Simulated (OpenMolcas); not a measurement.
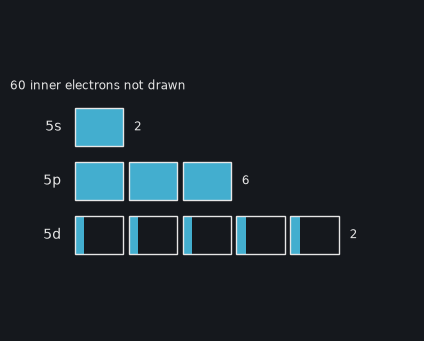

The outer shells of the leading configuration of the lowest level: a box for each of the 2l + 1 orbitals, shaded by the share of the shell that is filled, with the electron count at the right.

**Multiconfigurational calculation for Re⁵⁺ complex**

Re⁵⁺ with 6 ligands (F; octahedron, 1.89 Å), neutralised by 6 outer point charges of +0.17 e, whose field is part of the energies. Computed at this level: state-averaged CASSCF, active space 2 electrons in the shell 5d, basis ANO-RCC-VTZP on the metal and ANO-RCC-VDZP on the ligands, DKH2 scalar Hamiltonian, spin-orbit coupling by RASSI with atomic mean-field integrals (OpenMolcas).

**Key numbers**

| quantity | value |
| --- | --- |
| outcome | converged |
| energy of the lowest spin-free term | −17274.37021 hartree |
| energy of the lowest spin-orbit level | −17274.38489 hartree |
| largest spread among components of a term | 0.0 cm⁻¹ |
| hardware | 1 thread of AMD EPYC (Zen 5), 16 GiB of memory available, shared host |
| wall time | 25 s |
| peak memory | 0.65 GiB |

**Remarks**

Without dynamic correlation the splittings between terms come out too large, often by 20 to 50 %. Caveats: covalent bonds, ligand orbitals missing from the active space; distances are set from ionic radii, not optimised.

**Input**
```
&GATEWAY
Coord
7

Re 0.0 0.0 0.0
F 1.890000 0.000000 0.000000
F 0.000000 1.890000 0.000000
F -1.890000 0.000000 0.000000
F 0.000000 -1.890000 0.000000
F 0.000000 0.000000 1.890000
F 0.000000 0.000000 -1.890000
Basis=Re.ANO-RCC-VTZP,F.ANO-RCC-VDZP
Group=XYZ
NoMove
AngMom=0.0 0.0 0.0
AMFI
RICD
XField
3 Angstrom 0
4.490000 0.000000 0.000000 0.166667
0.000000 4.490000 0.000000 0.166667
0.000000 0.000000 4.490000 0.166667
&SEWARD
&RASSCF
FileOrb=start.orb
Symmetry=1
Spin=3
nActEl=2 0 0
Inactive=30 34
Ras2=5 0
CIRoot=10 10 1
SDav=10
CIMx=300
Iter=150 100
PrWF=0.3
OrbListing=Nothing
MaxOrb=1
LevShft=1.0
>>> COPY $Project.JobIph JOB001
&RASSCF
FileOrb=start.orb
Symmetry=1
Spin=1
nActEl=2 0 0
Inactive=30 34
Ras2=5 0
CIRoot=15 15 1
SDav=15
CIMx=300
Iter=150 100
PrWF=0.3
OrbListing=Nothing
MaxOrb=0
LevShft=1.0
>>> COPY $Project.JobIph JOB002
&RASSI
NrOfJobIphs=2 10 15
1 2 3 4 5 6 7 8 9 10
1 2 3 4 5 6 7 8 9 10 11 12 13 14 15
IphNames
JOB001
JOB002
EJob
SpinOrbit
DIPRint=1.0
SOCoupling=1000.0
Subsets=2
Property=9
'ANGMOM' 1 'ANGMOM' 2 'ANGMOM' 3 'MLTPL  1' 1 'MLTPL  1' 2 'MLTPL  1' 3
'AMFI' 1 'AMFI' 2 'AMFI' 3
SOProperty=3
'ANGMOM' 1 'ANGMOM' 2 'ANGMOM' 3
```

The file start.orb holds starting orbitals from an earlier step. A driver script formed the levels outside the program, from RASSI's spin-orbit matrix and the active-space energies, averaged over the components of each term or state.

Command:
```bash
OMP_NUM_THREADS=1 MOLCAS_MEM=2457 MOLCAS_PROJECT=a pymolcas a.inp > a.log  # once for each step of the input, in one work folder
```

**Log (extracts)**
```
--- SEWARD ---
Basis set label: RE.ANO-RCC...8S7P5D3F2G1H.

      Electronic valence basis set:
      ------------------
      Associated Effective Charge  75.000000 au
      Associated Actual Charge     75.000000 au
      Nuclear Model: Point charge

      Shell  nPrim  nBasis  Cartesian Spherical Contaminant
         s      24       8        X
         p      21       7        X
         d      15       5                 X
         f      11       3                 X
         g       4       2                 X
         h       2       1                 X
                  Relativistic Douglas-Kroll-Hess integrals:
                    - DKH order of Hamiltonian: 2
                    - DKH order of Properties : 0
                  Atomic mean-field integrals
--- RASSCF ---
Wave function specifications:
      -----------------------------

      Number of closed shell electrons         128
      Number of electrons in active shells       2
      Max number of holes in RAS1 space          0
      Max nr of electrons in RAS3 space          0
      Number of inactive orbitals               64
      Number of active orbitals                  5
      Number of secondary orbitals             119
      Spin quantum number                      1.0
      State symmetry                             1
Orbital specifications:
      -----------------------

      Symmetry species                           1   2
                                                ag  au
      Frozen orbitals                            0   0
      Inactive orbitals                         30  34
      Active orbitals                            5   0
      RAS1 orbitals                              0   0
      RAS2 orbitals                              5   0
      RAS3 orbitals                              0   0
      Secondary orbitals                        58  61
      Deleted orbitals                           0   0
      Number of basis functions                 93  95
      Number of CSFs                            10
      Number of root(s) required                10
      Iter CI   SX   CI       RASSCF       Energy    max ROT     max BLB   max BLB  Level Ln srch  Step   QN
          iter iter root      energy       change     param      element    value   shift minimum  type update
 Nr of preliminary CI iterations:   1
      Total energies have been shifted. Add               -17000.00 au
        1   1   14    0  -272.55122643    0.00E+00   1.15E-01*  30  33 1  3.92E-01*  1.06   0.00    SX    NO
        2   1   15    0  -273.81110346   -1.26E+00*  1.13E-01*  30  33 1  2.76E-01*  0.72   0.00    SX    NO
        3   1   15    0  -274.13838049   -3.27E-01* -5.07E-02   30  33 1  1.18E-01*  0.65   0.00    SX    NO
        4   1   15    0  -274.19597517   -5.76E-02*  1.72E-02   13  38 2 -5.34E-02*  0.70   0.00    SX    NO
        5   1   14    0  -274.20821518   -1.22E-02*  1.85E-02   13  38 2  3.90E-02*  0.69   1.20    QN   YES
        6   1   13    0  -274.21334709   -5.13E-03*  4.24E-03   18  60 1  4.12E-03*  0.70   1.06    QN   YES
        7   1   11    0  -274.21358015   -2.33E-04*  2.55E-03   30  33 1 -2.11E-03*  0.70   1.61    LS   YES
        8   1   12    0  -274.21361939   -3.92E-05* -1.04E-03   30  33 1 -1.89E-03*  0.70   1.02    QN   YES
        9   1   10    0  -274.21364628   -2.69E-05* -5.77E-04   30  33 1 -1.18E-03*  0.70   1.56    LS   YES
       10   1   11    0  -274.21365023   -3.96E-06* -4.59E-04   30  33 1 -7.86E-04*  0.70   1.00    QN   YES
       11   1   10    0  -274.21365555   -5.32E-06* -2.79E-04   19  31 1 -2.83E-04*  0.70   1.61    LS   YES
       12   1   10    0  -274.21365645   -8.92E-07*  1.94E-04    9  68 2  2.95E-04*  0.70   1.00    QN   YES
       13   1    9    0  -274.21365718   -7.29E-07*  7.93E-05   27  42 2 -7.81E-05   0.70   1.25    QN   YES
       14   1    8    0  -274.21365728   -1.06E-07*  3.36E-05   30  33 1 -2.63E-05   0.70   1.26    QN   YES
       15   1    7    0  -274.21365729   -1.28E-08*  9.32E-06   18  68 1  1.33E-05   0.70   1.25    QN   YES
       16   1    6    0  -274.21365730   -1.60E-09   2.41E-06   18  60 1  6.60E-06   0.70   1.32    QN   YES
      Convergence after 16 iterations
       17   1    6    0  -274.21365730   -2.33E-10   2.41E-06   18  60 1  2.57E-06   0.70   1.32    QN   YES
      Natural orbitals and occupation numbers for root  1
      sym 1:   0.000000   0.993574   0.006426   0.993574   0.006426
      Natural orbitals and occupation numbers for root  2
      sym 1:   0.993582   0.993582   0.000000   0.006418   0.006418
      Natural orbitals and occupation numbers for root  3
      sym 1:   0.006423   0.006423   0.993577   0.993577   0.000000
::    RASSCF root number  1 Total energy: -17274.37020946
::    RASSCF root number  2 Total energy: -17274.37020946
::    RASSCF root number  3 Total energy: -17274.37020946
::    RASSCF root number  4 Total energy: -17274.19027144
::    RASSCF root number  5 Total energy: -17274.19027144
::    RASSCF root number  6 Total energy: -17274.19027144
::    RASSCF root number  7 Total energy: -17274.15008987
::    RASSCF root number  8 Total energy: -17274.15008987
::    RASSCF root number  9 Total energy: -17274.15008987
::    RASSCF root number 10 Total energy: -17274.00486066
--- RASSCF ---
Wave function specifications:
      -----------------------------

      Number of closed shell electrons         128
      Number of electrons in active shells       2
      Max number of holes in RAS1 space          0
      Max nr of electrons in RAS3 space          0
      Number of inactive orbitals               64
      Number of active orbitals                  5
      Number of secondary orbitals             119
      Spin quantum number                      0.0
      State symmetry                             1
Orbital specifications:
      -----------------------

      Symmetry species                           1   2
                                                ag  au
      Frozen orbitals                            0   0
      Inactive orbitals                         30  34
      Active orbitals                            5   0
      RAS1 orbitals                              0   0
      RAS2 orbitals                              5   0
      RAS3 orbitals                              0   0
      Secondary orbitals                        58  61
      Deleted orbitals                           0   0
      Number of basis functions                 93  95
      Number of CSFs                            15
      Number of root(s) required                15
      Iter CI   SX   CI       RASSCF       Energy    max ROT     max BLB   max BLB  Level Ln srch  Step   QN
          iter iter root      energy       change     param      element    value   shift minimum  type update
 Nr of preliminary CI iterations:   1
      Total energies have been shifted. Add               -17000.00 au
        1   1   11    0  -274.16674662    0.00E+00  -6.95E-03   25  32 1 -5.02E-03*  0.70   0.00    SX    NO
        2   1   11    0  -274.16708016   -3.34E-04*  3.08E-03   25  32 1 -2.96E-03*  0.70   0.00    SX    NO
        3   1   10    0  -274.16715856   -7.84E-05*  1.42E-03   25  32 1 -1.81E-03*  0.70   0.00    SX    NO
        4   1   10    0  -274.16718113   -2.26E-05*  8.31E-04   25  32 1 -1.13E-03*  0.70   0.00    SX    NO
        5   1   10    0  -274.16718833   -7.21E-06*  1.08E-03   25  32 1 -6.86E-04*  0.70   2.31    LS   YES
        6   1    9    0  -274.16719174   -3.40E-06* -1.74E-04   13  38 2 -5.89E-04*  0.70   1.01    QN   YES
        7   1    9    0  -274.16719205   -3.12E-07* -1.12E-04   13  38 2  4.52E-04*  0.70   0.71    QN   YES
        8   1    7    0  -274.16719225   -2.05E-07* -8.10E-05   23  35 1  9.48E-05   0.70   1.42    QN   YES
        9   1    7    0  -274.16719230   -4.91E-08* -3.24E-05   23  35 1  3.90E-05   0.70   1.25    QN   YES
       10   1    6    0  -274.16719231   -6.93E-09   1.17E-05   13  38 2 -1.56E-05   0.70   1.36    QN   YES
      Convergence after 10 iterations
       11   1    6    0  -274.16719231   -1.40E-09   1.17E-05   27  43 2  3.29E-06   0.70   1.36    QN   YES
      Natural orbitals and occupation numbers for root  1
      sym 1:   0.002661   1.002624   0.003272   0.991443   0.000000
      Natural orbitals and occupation numbers for root  2
      sym 1:   0.002975   0.997218   0.996853   0.002955   0.000000
      Natural orbitals and occupation numbers for root  3
      sym 1:   0.000000   0.002952   0.996965   0.997124   0.002960
::    RASSCF root number  1 Total energy: -17274.32579407
::    RASSCF root number  2 Total energy: -17274.32579407
::    RASSCF root number  3 Total energy: -17274.32579407
::    RASSCF root number  4 Total energy: -17274.32383557
::    RASSCF root number  5 Total energy: -17274.32383557
::    RASSCF root number  6 Total energy: -17274.26433303
::    RASSCF root number  7 Total energy: -17274.14319266
::    RASSCF root number  8 Total energy: -17274.14319266
::    RASSCF root number  9 Total energy: -17274.14319266
::    RASSCF root number 10 Total energy: -17274.12867590
::    RASSCF root number 11 Total energy: -17274.12867590
::    RASSCF root number 12 Total energy: -17274.12867590
::    RASSCF root number 13 Total energy: -17273.95301112
::    RASSCF root number 14 Total energy: -17273.95301112
::    RASSCF root number 15 Total energy: -17273.89687034
--- RASSI ---
SPIN-FREE ENERGIES:
  (Shifted by EMIN (a.u.) =     -17274.3702094592)

 SF State       Relative EMIN(au)   Rel lowest level(eV)    D:o, cm**(-1)

     1             0.0000000000        0.0000000000              0.0000
     2             0.0000000000        0.0000000000              0.0000
     3             0.0000000000        0.0000000000              0.0000
    11             0.0444153880        1.2086042790           9748.0509
    12             0.0444153880        1.2086042790           9748.0509
    13             0.0444153880        1.2086042790           9748.0509
    14             0.0463738886        1.2618977948          10177.8921
    15             0.0463738886        1.2618977948          10177.8921
    16             0.1058764323        2.8810444927          23237.1909
     4             0.1799380218        4.8963630116          39491.8310
     5             0.1799380218        4.8963630116          39491.8310
     6             0.1799380218        4.8963630116          39491.8310
     7             0.2201195890        5.9897591579          48310.6657
     8             0.2201195890        5.9897591579          48310.6657
     9             0.2201195895        5.9897591713          48310.6658
    17             0.2270167971        6.1774417494          49824.4279
    18             0.2270167975        6.1774417621          49824.4280
    19             0.2270167975        6.1774417621          49824.4280
    20             0.2415335556        6.5724628724          53010.4881
    21             0.2415335556        6.5724628724          53010.4881
    22             0.2415335561        6.5724628855          53010.4882
    10             0.3653487968        9.9416472245          80184.7925
    23             0.4171983382       11.3525451211          91564.4515
    24             0.4171983382       11.3525451211          91564.4515
    25             0.4733391157       12.8802135037         103885.9279
     Dipole printing threshold changed to   1.00000000E+00
Eigenvalues of complex Hamiltonian:
   -----------------------------------
  (Shifted by EMIN (a.u.) =     -17274.3702094592)

 SO State       Relative EMIN(au)   Rel lowest level(eV)    D:o, cm**(-1)

     1            -0.0146767824        0.0000000000              0.0000
     2            -0.0146767823        0.0000000009              0.0000
     3            -0.0135936377        0.0294738682            237.7228
     4            -0.0135936376        0.0294738693            237.7228
     5            -0.0135936377        0.0294738688            237.7228
     6             0.0068750345        0.5864548121           4730.0771
     7             0.0068750345        0.5864548120           4730.0771
     8             0.0068750345        0.5864548121           4730.0771
     9             0.0117200743        0.7182950634           5793.4404
    10             0.0435810115        1.5852753302          12786.1078
    11             0.0435810115        1.5852753299          12786.1078
    12             0.0435810115        1.5852753296          12786.1078
    13             0.0467520838        1.6715646046          13482.0778
    14             0.0467520838        1.6715646043          13482.0778
    15             0.1071114007        3.3140252904          26729.4166
    16             0.1724816853        5.0928413519          41076.5357
    17             0.1761798572        5.1934737363          41888.1906
    18             0.1761798572        5.1934737376          41888.1906
    19             0.1761798572        5.1934737357          41888.1906
    20             0.1823285820        5.3607890612          43237.6797
    21             0.1823285820        5.3607890633          43237.6797
    22             0.1823285820        5.3607890618          43237.6797
    23             0.1829124140        5.3766759400          43365.8160
    24             0.1829124140        5.3766759411          43365.8160
    25             0.2114277596        6.1526180231          49624.2110
    26             0.2151239669        6.2531969463          50435.4347
    27             0.2151239670        6.2531969515          50435.4348
    28             0.2151239670        6.2531969516          50435.4348
    29             0.2160230305        6.2776617142          50632.7564
    30             0.2160230306        6.2776617183          50632.7564
    31             0.2160230307        6.2776617204          50632.7564
    32             0.2283621624        6.6134265989          53340.8828
    33             0.2283621627        6.6134266078          53340.8829
    34             0.2377806911        6.8697178204          55408.0109
    35             0.2377806911        6.8697178219          55408.0109
    36             0.2377806913        6.8697178270          55408.0110
    37             0.2447199197        7.0585438508          56930.9956
    38             0.2447199197        7.0585438497          56930.9956
    39             0.2447199201        7.0585438622          56930.9957
    40             0.3694113039       10.4515692670          84297.5911
    41             0.3694113039       10.4515692678          84297.5911
Weights of the five most important spin-orbit-free states for each spin-orbit state.

 SO State  Total energy (au)           Spin-free states, spin, and weights
 -------------------------------------------------------------------------------------------------------
    1        -0.014677       2 1.0  0.5070    3 1.0  0.4269   14 0.0  0.0443    5 1.0  0.0093    1 1.0  0.0036
    2        -0.014677       1 1.0  0.6213    3 1.0  0.1981    2 1.0  0.1180   15 0.0  0.0443    4 1.0  0.0075
    3        -0.013594       3 1.0  0.4467    2 1.0  0.3979    1 1.0  0.0993   11 0.0  0.0355   12 0.0  0.0050
    4        -0.013594       3 1.0  0.4258    1 1.0  0.3751    2 1.0  0.1431   12 0.0  0.0311   11 0.0  0.0060
    5        -0.013594       1 1.0  0.4695    2 1.0  0.4030    3 1.0  0.0715   13 0.0  0.0361   12 0.0  0.0054
    6         0.006875       3 1.0  0.4909    2 1.0  0.2876    1 1.0  0.2131    6 1.0  0.0028    4 1.0  0.0022
    7         0.006875       3 1.0  0.4919    1 1.0  0.2911    2 1.0  0.2086    6 1.0  0.0028    5 1.0  0.0022
    8         0.006875       2 1.0  0.4953    1 1.0  0.4874    3 1.0  0.0088    5 1.0  0.0028    4 1.0  0.0028
    9         0.011720       2 1.0  0.3150    3 1.0  0.3150    1 1.0  0.3150   16 0.0  0.0472    8 1.0  0.0026
   10         0.043581      13 0.0  0.8966   11 0.0  0.0397    2 1.0  0.0225    1 1.0  0.0221    4 1.0  0.0066
   11         0.043581      12 0.0  0.6256   11 0.0  0.3013    3 1.0  0.0225    1 1.0  0.0163   13 0.0  0.0098
   12         0.043581      11 0.0  0.5957   12 0.0  0.3107   13 0.0  0.0303    3 1.0  0.0221    2 1.0  0.0163
```

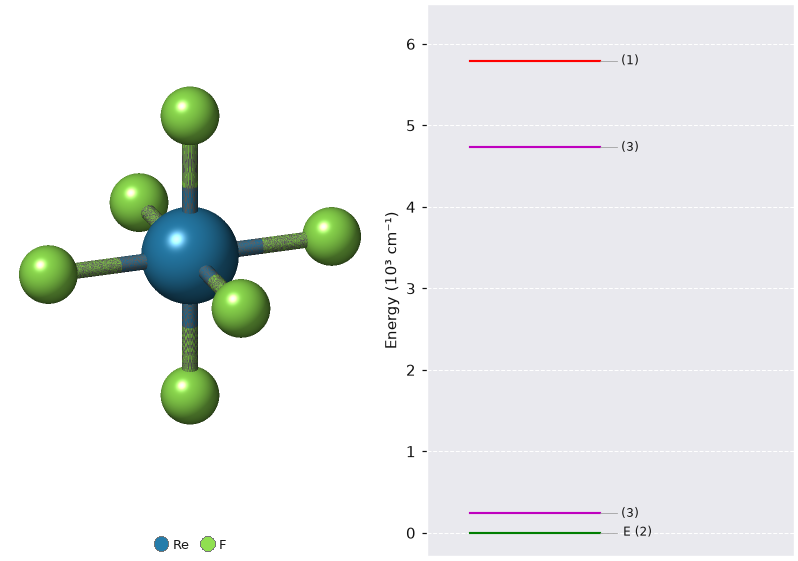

Re⁵⁺ (5d²) with 6 ligands, F⁻, at 1.89 Å (arrangement: octahedron, Oh), neutralised by outer point charges of +0.17 e, and its levels. Labels give the representation in O, Td, D4 or D3 as the site allows (double group for half-integer spin) where it could be assigned and, in brackets, the degeneracy; spin-free states, where drawn, share the zero of the spin-orbit levels. The ground level is E, doubly degenerate, 95 % from states of spin multiplicity 3. Its principal g values are all close to zero. The next level lies at 238 cm⁻¹. The active orbitals hold 71 to 86 % metal character (Löwdin), and the Mulliken charge of the metal is +2.50.
